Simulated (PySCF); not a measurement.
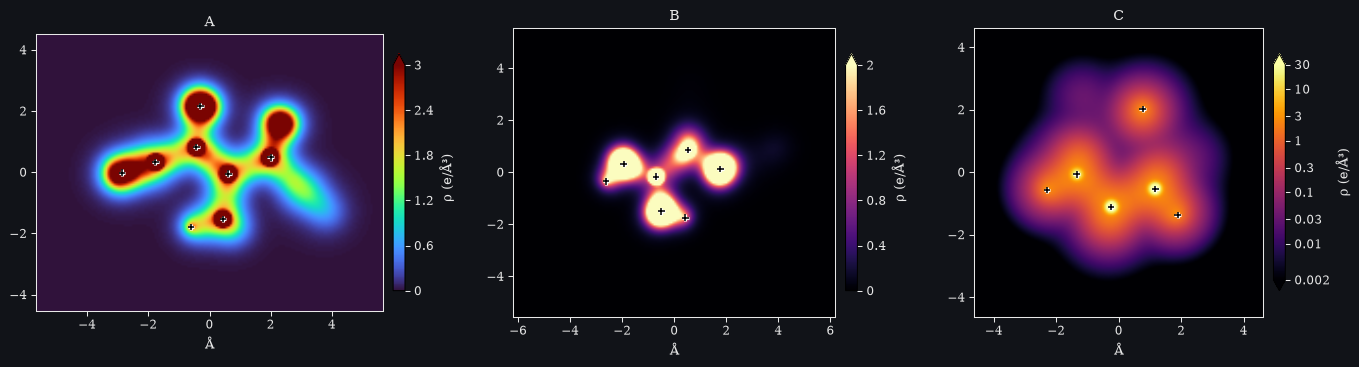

The electron density of 3 systems, each on a plane through atoms (crosses mark nuclei in the plane).

Theory: PySCF, PBE0/pcSseg-1, SCF density, gas phase, non-relativistic.

System 1: CH₇BO₄Si₂, the plane of atoms B2, C4 and O5. Geometry: GFN2-xTB.

```xyz
15

O     2.4769    1.1497    0.3499
B     1.6724    0.0648    0.3506
O     2.1148   -1.1046   -0.1721
C     0.1926    0.2142    0.9130
O    -0.4598   -1.0705    0.9112
Si   -1.8111   -1.2442    0.0336
O    -1.9885    0.2669   -0.5993
Si   -0.8871    1.3865   -0.1726
H     3.3436    0.9859   -0.0264
H     1.4748   -1.8158   -0.1060
H     0.1981    0.5648    1.9490
H    -2.9647   -1.4908    0.8804
H    -1.5846   -2.1519   -1.0812
H    -0.2414    1.8357   -1.3977
H    -1.5405    2.4173    0.6256
```

System 2: C₆H₁₃N (SMILES C1CCCNCC1), the plane of atoms C7, C1 and H8. Geometry: GFN2-xTB, coordinate held.

```json
{"atom": "C", "x (Å)": "0.5499", "y (Å)": "-1.5519", "z (Å)": "-0.1271"}
{"atom": "C", "x (Å)": "1.4700", "y (Å)": "-0.3564", "z (Å)": "0.1185"}
{"atom": "C", "x (Å)": "1.0869", "y (Å)": "0.8548", "z (Å)": "-0.7328"}
{"atom": "C", "x (Å)": "0.0245", "y (Å)": "1.7532", "z (Å)": "-0.0879"}
{"atom": "N", "x (Å)": "-0.8934", "y (Å)": "1.0326", "z (Å)": "0.7939"}
{"atom": "C", "x (Å)": "-1.5469", "y (Å)": "-0.0929", "z (Å)": "0.1199"}
{"atom": "C", "x (Å)": "-0.8357", "y (Å)": "-1.3961", "z (Å)": "0.4924"}
{"atom": "H", "x (Å)": "1.0117", "y (Å)": "-2.4495", "z (Å)": "0.2919"}
{"atom": "H", "x (Å)": "0.4519", "y (Å)": "-1.7075", "z (Å)": "-1.2049"}
{"atom": "H", "x (Å)": "2.4909", "y (Å)": "-0.6526", "z (Å)": "-0.1349"}
{"atom": "H", "x (Å)": "1.4451", "y (Å)": "-0.0821", "z (Å)": "1.1731"}
{"atom": "H", "x (Å)": "0.7315", "y (Å)": "0.5015", "z (Å)": "-1.7033"}
{"atom": "H", "x (Å)": "1.9705", "y (Å)": "1.4684", "z (Å)": "-0.9210"}
{"atom": "H", "x (Å)": "-0.5093", "y (Å)": "2.2900", "z (Å)": "-0.8907"}
{"atom": "H", "x (Å)": "0.5165", "y (Å)": "2.5022", "z (Å)": "0.5411"}
{"atom": "H", "x (Å)": "-1.6271", "y (Å)": "1.7105", "z (Å)": "0.9863"}
{"atom": "H", "x (Å)": "-2.5788", "y (Å)": "-0.1638", "z (Å)": "0.4768"}
{"atom": "H", "x (Å)": "-1.5783", "y (Å)": "0.0337", "z (Å)": "-0.9710"}
{"atom": "H", "x (Å)": "-1.4574", "y (Å)": "-2.2418", "z (Å)": "0.1888"}
{"atom": "H", "x (Å)": "-0.7444", "y (Å)": "-1.4135", "z (Å)": "1.5795"}
```

System 3: C₆H₄N₂O₂ (SMILES C/C(C(=O)C#N)=C(/O)C#N), the plane of atoms C1, C2 and C3. Geometry: GFN2-xTB.

```json
{"atom": "C", "x (Å)": "-0.1341", "y (Å)": "-1.3513", "z (Å)": "0.5440"}
{"atom": "C", "x (Å)": "-0.0531", "y (Å)": "0.0443", "z (Å)": "0.0154"}
{"atom": "C", "x (Å)": "-1.2010", "y (Å)": "0.9461", "z (Å)": "0.2591"}
{"atom": "O", "x (Å)": "-1.1687", "y (Å)": "2.1536", "z (Å)": "0.2114"}
{"atom": "C", "x (Å)": "-2.4243", "y (Å)": "0.2363", "z (Å)": "0.6152"}
{"atom": "N", "x (Å)": "-3.3973", "y (Å)": "-0.2988", "z (Å)": "0.8905"}
{"atom": "C", "x (Å)": "1.0233", "y (Å)": "0.5120", "z (Å)": "-0.6623"}
{"atom": "O", "x (Å)": "1.0520", "y (Å)": "1.7170", "z (Å)": "-1.2909"}
{"atom": "C", "x (Å)": "2.1747", "y (Å)": "-0.3116", "z (Å)": "-0.8467"}
{"atom": "N", "x (Å)": "3.1297", "y (Å)": "-0.9277", "z (Å)": "-0.9946"}
{"atom": "H", "x (Å)": "-0.3617", "y (Å)": "-1.3436", "z (Å)": "1.6098"}
{"atom": "H", "x (Å)": "0.8009", "y (Å)": "-1.8829", "z (Å)": "0.3854"}
{"atom": "H", "x (Å)": "-0.9351", "y (Å)": "-1.8955", "z (Å)": "0.0425"}
{"atom": "H", "x (Å)": "1.4947", "y (Å)": "2.4022", "z (Å)": "-0.7788"}
```

> Match each panel to its system.

Panel A is system 3, C₆H₄N₂O₂: the plane holds C, O, N and H. C–N (1.15 Å): the density is about 3.6 e/Å³ at the midpoint. Panel B is system 1, CH₇BO₄Si₂: the plane holds O, B, C and H. B–O (1.35 Å): ρ is about 2.2 e/Å³ halfway. Panel C is system 2, C₆H₁₃N: the plane holds C and H. C–C (1.53 Å): ρ is about 1.6 e/Å³ halfway.

Timing: 3 timed runs behind this (PBE0/pcSseg-1 NMR shielding; inputs of 14 to 20 atoms) took 33 to 35 s of wall time each, on one thread of Arm Neoverse V1. The hosts were shared with other jobs, which can slow a run.
